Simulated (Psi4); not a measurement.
# BLYP/def2-TZVP (density fitting, core potential) run of TaCl5 (tantalum pentachloride)

What is the vertical ionisation energy of TaCl5 (tantalum pentachloride) at BLYP/def2-TZVP (density fitting, core potential)? 

Program for the calculation: Psi4 1.11.

5 further runs of the same task are left out: 5 that didn't finish.

## Step 1: Starting point

The species is TaCl5 (6 atoms), meant as a singlet with charge 0. As SMILES, `Cl[Ta](Cl)(Cl)(Cl)Cl`. The shape is that of a PBE0-D4/def2-TZVP optimisation.

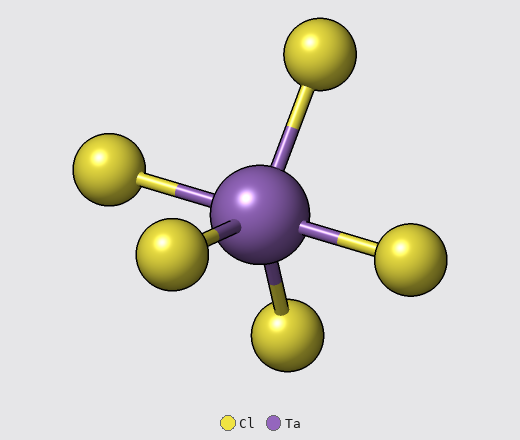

The structure, seen from a chosen angle (chlorine yellow, tantalum purple).

## Step 2: The energy at BLYP/def2-TZVP (density fitting, core potential)

Input file cl5ta.py:

```python
import psi4

psi4.set_memory('2200 MB')
psi4.set_num_threads(1)
psi4.core.set_output_file('psi4.out', False)

molecule = psi4.geometry("""
0 1
Cl
Ta 1 2.273832
Cl 2 2.320094 1 89.99851
Cl 2 2.32009 1 89.99966 3 179.99404
Cl 2 2.273793 1 119.99093 3 -90.00138
Cl 2 2.273826 5 119.99948 3 -89.99877
symmetry c1
no_reorient
no_com
""")

psi4.set_options({
    'puream': True,
    'e_convergence': 1e-09,
    'd_convergence': 1e-08,
    'scf_type': 'df',
    'dft_radial_points': 99,
    'dft_spherical_points': 590,
})

e_tot, wfn = psi4.energy("blyp/def2-TZVP", return_wfn=True)
psi4.oeprop(wfn, "LOWDIN_CHARGES", "MULLIKEN_CHARGES", "MAYER_INDICES")
print(f'blyp/def2-TZVP energy: {e_tot:.10f} Eh')
```

Launch:

```console
$ python cl5ta.py
```

psi4.out:

```text
[...]
    !!!  WARNING: ECP capability is in beta. Please check occupations closely.  !!!
[...]
  Running in c1 symmetry.
[...]
  Nuclear repulsion =  687.025846906517700
[...]
  Multiplicity = 1
[...]
  Nalpha       = 49
  Nbeta        = 49
[...]
    Number of basis functions: 225
[...]
   @DF-RKS iter   1: -2358.13511065380408   -1.32910e-01   3.96738e-03 ADIIS/DIIS
[...]
   @DF-RKS iter  14: -2358.37837392541314   -2.95586e-11   5.85869e-09 DIIS
[...]
    Orbital Energies [Eh]
    ---------------------
    Doubly Occupied:
       1A   -100.746524     2A   -100.746509     3A   -100.746504
       4A   -100.724876     5A   -100.724869     6A     -9.196806
       7A     -9.196792     8A     -9.196783     9A     -9.175403
      10A     -9.175388    11A     -7.022973    12A     -7.022955
      13A     -7.022951    14A     -7.020549    15A     -7.020535
      16A     -7.020531    17A     -7.019179    18A     -7.019164
      19A     -7.019161    20A     -7.000503    21A     -7.000500
      22A     -6.998957    23A     -6.998956    24A     -6.998954
      25A     -6.998953    26A     -2.713207    27A     -1.495741
      28A     -1.495738    29A     -1.492295    30A     -0.775921
      31A     -0.760176    32A     -0.760164    33A     -0.748065
      34A     -0.736435    35A     -0.397991    36A     -0.382679
[...]
  @DF-RKS Final Energy: -2358.37837392541314
   => Energetics <=
    Nuclear Repulsion Energy =            687.0258469065176996
    One-Electron Energy =               -4643.8549172779876244
    Two-Electron Energy =                1746.5275490003789400
    DFT Exchange-Correlation Energy =    -148.0768525543216754
    Empirical Dispersion Energy =           0.0000000000000000
    VV10 Nonlocal Energy =                  0.0000000000000000
    Total Energy =                      -2358.3783739254131433
[...]
 Multipole Moments:
 ------------------------------------------------------------------------------------
     Multipole            Electronic (a.u.)      Nuclear  (a.u.)        Total (a.u.)
 ------------------------------------------------------------------------------------
 L = 1.  Multiply by 2.5417464519 to convert [e a0] to [Debye]
 Dipole X            :          0.0012283           -0.0013973           -0.0001690
 Dipole Y            :          0.0009651           -0.0009318            0.0000333
 Dipole Z            :          0.0011853           -0.0010966            0.0000887
 Magnitude           :                                                    0.0001938
[...]
  Mulliken Charges: (a.u.)
   Center  Symbol    Alpha    Beta     Spin     Total
       1    CL     8.59510  8.59510  0.00000 -0.19019
       2    TA     5.98304  5.98304  0.00000  1.03393
       3    CL     8.61584  8.61584  0.00000 -0.23168
       4    CL     8.61584  8.61584  0.00000 -0.23167
       5    CL     8.59509  8.59509  0.00000 -0.19017
       6    CL     8.59510  8.59510  0.00000 -0.19021
   Total alpha = 49.00000, Total beta = 49.00000, Total charge =  0.00000
  Lowdin Charges: (a.u.)
   Center  Symbol    Alpha    Beta     Spin     Total
[...]
```

On the terminal:

```text
blyp/def2-TZVP energy: -2358.3783739254 Eh
```

Run time: 22 s. Hardware: 1 thread of Intel Xeon 6975P-C (Granite Rapids), shared host; peak memory 1.2 GiB.

## Step 3: The doublet cation: energy and forces at UBLYP/def2-TZVP (density fitting, core potential)

Input file job.dat:

```
memory 2.2 GB

molecule mol {
  1 2
  Cl    -1.78743525    -3.27353477     2.13363308
  Ta    -0.00001890     0.00003779     0.00000000
  Cl     0.16746753    -2.45613374    -3.62789621
  Cl    -0.16797776     2.45624712     3.62783952
  Cl     4.27469277     0.42601986    -0.09087693
  Cl    -2.48672840     2.84734484    -2.04268056
  units au
  symmetry c1
}

set globals {
  reference uks
  puream true
  e_convergence 1e-09
  d_convergence 1e-06
  scf_type df
  dft_radial_points 99
  dft_spherical_points 590
  maxiter 150
  level_shift 0.3
  level_shift_cutoff 1e-09
}

result = gradient("blyp/def2-TZVP")
```

Launch:

```console
$ psi4 -i job.dat -o job.out -n 1
```

job.out (excerpt; [...] marks lines left out):

```text
[...]
    !!!  WARNING: ECP capability is in beta. Please check occupations closely.  !!!
[...]
  Running in c1 symmetry.
[...]
  Nuclear repulsion =  687.025810187545972
[...]
  Multiplicity = 2
[...]
  Nalpha       = 49
  Nbeta        = 48
[...]
    Number of basis functions: 225
[...]
   @DF-UKS iter   1: -2357.83639573663504    2.87956e-01   3.42216e-03 ADIIS/DIIS/SHIFT
[...]
   @DF-UKS iter  75: -2358.00498434144674   -9.79526e-10   5.45407e-07 DIIS/SHIFT
[...]
   @S^2 Observed:                7.528944138E-01
[...]
  @DF-UKS Final Energy: -2358.00498434144674
   => Energetics <=
    Nuclear Repulsion Energy =            687.0258101875459715
    One-Electron Energy =               -4624.6612873420417600
    Two-Electron Energy =                1727.3610632523814274
    DFT Exchange-Correlation Energy =    -147.7305704393326664
    Empirical Dispersion Energy =           0.0000000000000000
    VV10 Nonlocal Energy =                  0.0000000000000000
    Total Energy =                      -2358.0049843414467432
[...]
 Multipole Moments:
 ------------------------------------------------------------------------------------
     Multipole            Electronic (a.u.)      Nuclear  (a.u.)        Total (a.u.)
 ------------------------------------------------------------------------------------
 L = 1.  Multiply by 2.5417464519 to convert [e a0] to [Debye]
 Dipole X            :         -0.0672378            0.0008355           -0.0664023
 Dipole Y            :         -0.1140893           -0.0018099           -0.1158993
 Dipole Z            :          0.0748401            0.0001393            0.0749793
 Magnitude           :                                                    0.1531790
[...]
  -Total Gradient:
     Atom            X                  Y                   Z
    ------   -----------------  -----------------  -----------------
       1        0.005281862550     0.009759557080    -0.006361843027
       2       -0.002844452182    -0.004881029522     0.003172496752
       3        0.001175909713     0.013504134882     0.012902224343
       4        0.002566985509    -0.006884968218    -0.017212084173
       5       -0.009519635470    -0.003408600372     0.001867484223
       6        0.003327536050    -0.008064606031     0.005614636134
[...]
```

It took 2.8 min on 1 thread of Intel Xeon 6975P-C (Granite Rapids), shared host; peak memory 1.2 GiB.

## Step 4: Summary of results

Level: BLYP/def2-TZVP (density fitting, core potential).

| quantity | value |
| --- | --- |
| singlet TaCl5: total energy | -2358.37837 Eh |
| singlet TaCl5: dipole moment | 0.00 D |
| singlet TaCl5: HOMO energy | -7.62 eV |
| singlet TaCl5: LUMO energy | -4.18 eV |
| singlet TaCl5: HOMO–LUMO gap | 3.44 eV |
| doublet cation: total energy | -2358.00498 Eh |
| doublet cation: HOMO energy (highest over α and β) | -12.64 eV |
| doublet cation: ⟨S²⟩ | 0.753 |
| doublet cation: largest force on an atom | 0.962 eV/Å |
| vertical ionisation energy (to the doublet cation) | 10.160 eV |

In words: Removing an electron at fixed nuclei costs 10.16 eV (234 kcal/mol). −ε(HOMO) before ionisation, 7.62 eV, is 2.54 eV below this ionisation energy.
